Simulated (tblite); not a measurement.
## Relaxed scan, with input and output: C$_{3}$H$_{8}$P$_{2}$

System: C$_{3}$H$_{8}$P$_{2}$.
Method: GFN2-xTB relaxed scan under a harmonic restraint, gas phase (tblite 0.8.0).

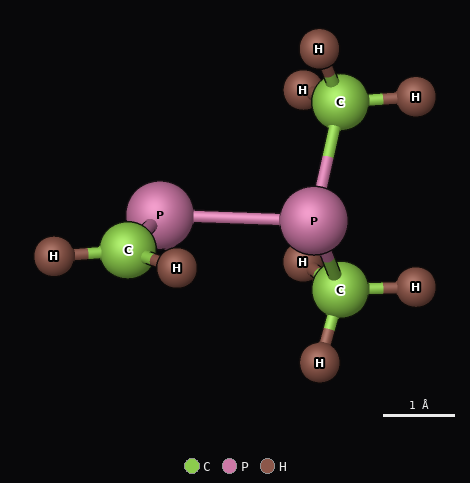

Fig. 1: The structure (ball-and-stick view, seen at a tilt). Bond lengths as drawn: C–H 1.08 to 1.09 Å, C–P 1.66 to 1.86 Å and P–P 2.20 Å.

**Input file**
```
{"job": {"xc": "GFN2-xTB", "basis": "xTB", "coordinate": [["t", [2, 1, 0, 5], 0.5], ["t", [2, 1, 0, 6], 0.5]], "kind": "drive"}, "charge": 0, "multiplicity": 1}
C      2.644829    -0.692574     0.394183
P      1.171916    -0.389386     1.107726
P      0.000179     0.074851    -0.695651
C     -0.776513     1.643049    -0.072612
C     -1.429220    -1.058007    -0.341447
H      3.491848    -0.965182     1.002566
H      2.814881    -0.632791    -0.668695
H     -0.027658     2.432872    -0.065385
H     -1.576950     1.928364    -0.753093
H     -1.180203     1.517560     0.930971
H     -2.242959    -0.814429    -1.022477
H     -1.773581    -0.957409     0.686837
H     -1.120957    -2.086431    -0.520653
```

The first line tells a small driver script what to run in tblite; the rest is the geometry in Å.

Machine: 1 CPU thread, shared host.

Command:
```bash
OMP_NUM_THREADS=1 python <driver script> task.json out
```

**What the program printed**
```
point  coordinate     E/eV
  0    -75.800     -421.60509
  1    -61.700     -421.45606
  2    -47.500     -421.21275
  3    -33.300     -420.88179
  4    -18.900     -420.47232
  5     -4.200     -420.00644
  6     18.600     -420.52638
  7     33.200     -420.89736
  8     47.600     -421.20155
  9     61.900     -421.42744
 10     76.100     -421.57366
 11     90.200     -421.64930
```

**Summary**

- outcome: converged
- wall time: 2.6 s
- peak memory: 0.19 GiB

Hardware used: one thread of Arm Neoverse V1. The machine was shared with other jobs.
